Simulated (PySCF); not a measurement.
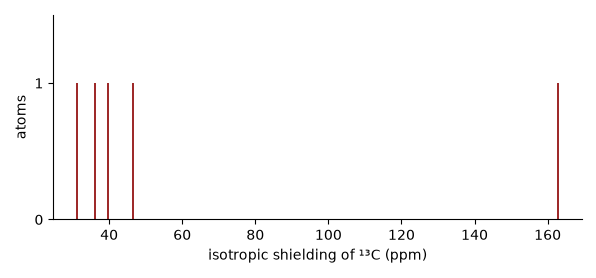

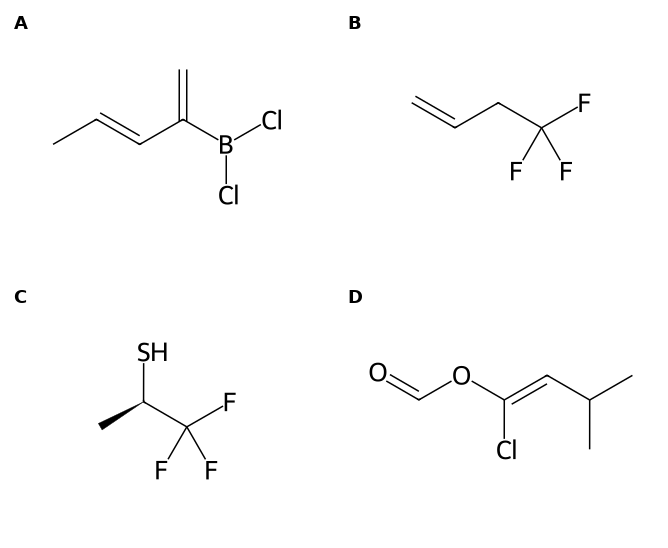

The sticks are computed shieldings of one of the molecules, for one fixed geometry (PBE0-D3(BJ)/def2-SVP) with near-equal lines merged to their mean. Low shielding means a high chemical shift. Method: GIAO PBE0/pcSseg-1 NMR shielding, non-relativistic, IEF-PCM dichloromethane (PySCF 2.14.0).

Which molecule gives this pattern?

Answer. A, `C=C(/C=C/C)B(Cl)Cl`. Its 5 C atoms give lines at 31.3, 36.2, 39.6, 46.5, 162.8 ppm.

Time and hardware: 4 timed runs behind this (PBE0/pcSseg-1 NMR shielding) took 11 to 36 s of wall time each, on one thread of Arm Neoverse V1 or Arm Neoverse V2. Shared hosts.
